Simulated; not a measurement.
```xyz
9

Nb    0.0059    0.0052   -1.5232
N    -0.0005   -0.0011    0.2216
C    -0.0057   -0.0063    1.6420
H    -0.2666    0.9994    2.0395
H    -0.7497   -0.7360    2.0314
H     0.9947   -0.2867    2.0394
Cl    2.2114   -0.2934   -2.1446
Cl   -0.8324    2.0664   -2.1447
Cl   -1.3572   -1.7476   -2.1614
```

Geometry: PBE-D4/def2-SVP; core potentials replace the inner electrons of Nb.

Theory: RKS PBE0-D4/def2-TZVP.

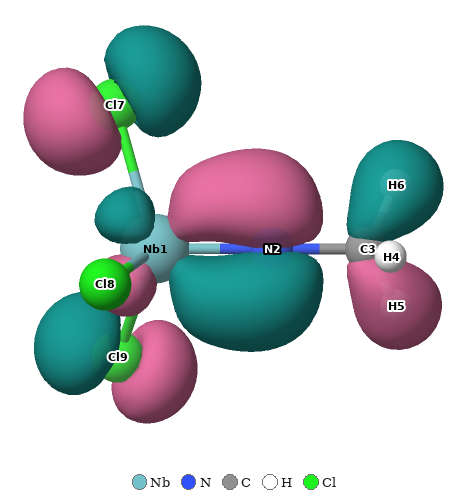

CH3Cl3NNb (Nb(NMe)Cl3). The HOMO at ±0.1 Å⁻³ᐟ² (teal and pink are the two phases), seen across its widest extent.

Describe this orbital and give its energy.

Answer. It lies mainly on N2 (about 35 %), Nb1 (about 20 %), Cl7 (about 15 %), Cl9 (about 15 %) and C3 (about 10 %). It is one of a degenerate set, so its orientation is arbitrary. Its energy is −8.24 eV.

The PBE0-D4/def2-TZVP single point behind this (9 atoms in its input) took 8 s (wall time) on 4 threads of Arm Neoverse V1. The host was shared with other jobs. The program was a development build.
